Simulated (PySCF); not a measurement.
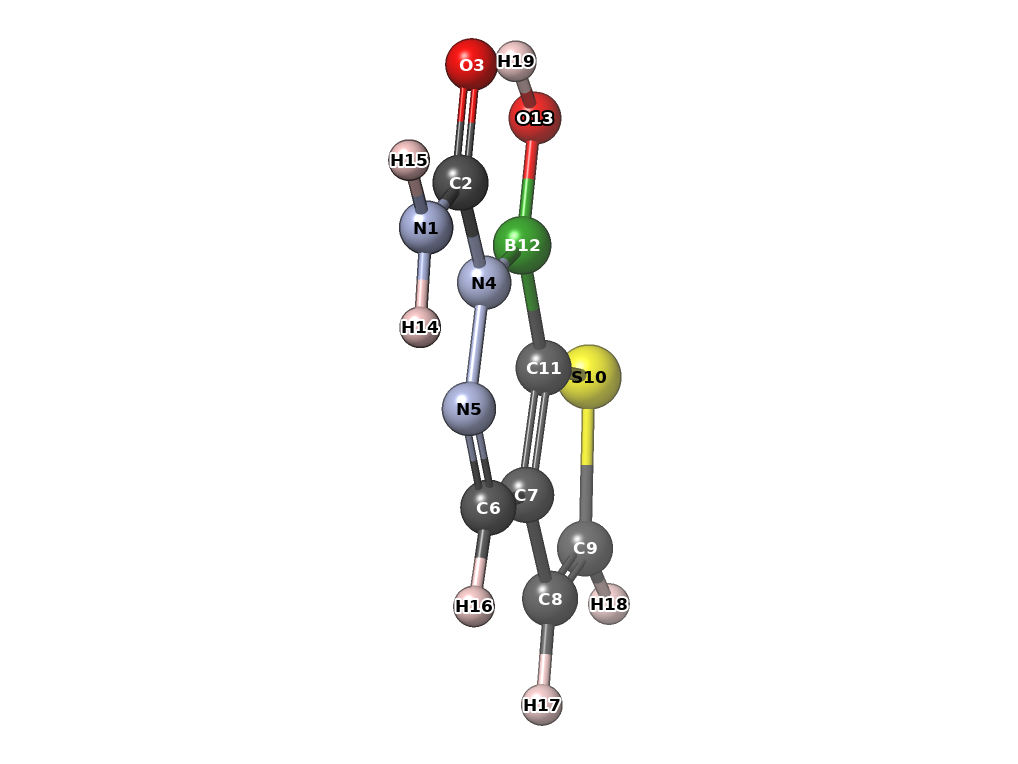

C7 lies behind C6. The molecule seen a little off the C6–C7 bond, C6 in front. Depth is shown by fading: the farther an atom, the more it takes the colour of the background. Computed geometry: PBE0-D3(BJ)/def2-SVP optimisation. No frequency run is at hand to confirm it as a minimum.

What is the torsion angle N5–C6–C7–C8? The sign is positive where the front bond must turn clockwise to cover the back bond.

Answer. 180°, antiperiplanar (anti).

The PBE0-D3(BJ)/def2-SVP geometry optimisation behind this (19 atoms in its input) took 8.3 min of wall time on one thread of Intel Xeon 6975P-C, with a peak memory of 1.2 GiB. The host was shared with other jobs.
